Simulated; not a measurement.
# States layer by layer in a monolayer of 1T-HfTe₂

The density of states of a monolayer of 1T-HfTe₂, projected onto the atoms of each layer (PBE, 12 × 12 k-points in the plane). Symbols along the top name the layers, the dashed line is the Fermi level. The brightest or darkest 1 % of values share one colour.

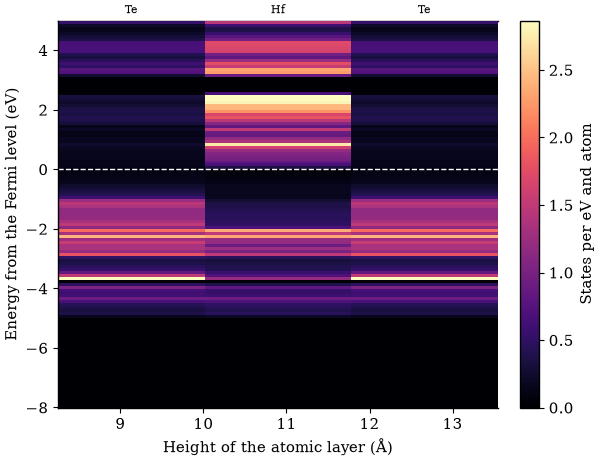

Within 1 eV of the Fermi level the Hf layer at 10.9 Å has the most states, 0.65 per eV and atom, and the Te layers at 9.1 and 12.7 Å the fewest, 0.20. Spin–orbit coupling is left out. Whether such a sheet can be made isn't tested here.

Unless a measurement is named, the values are calculated.

Run time: 83 s on 2 threads of Arm Neoverse N1, shared host (SCF, bands and DOS, PBE, HfTe2, 3 atoms, k-mesh 12×12×1, cutoff 420 eV).
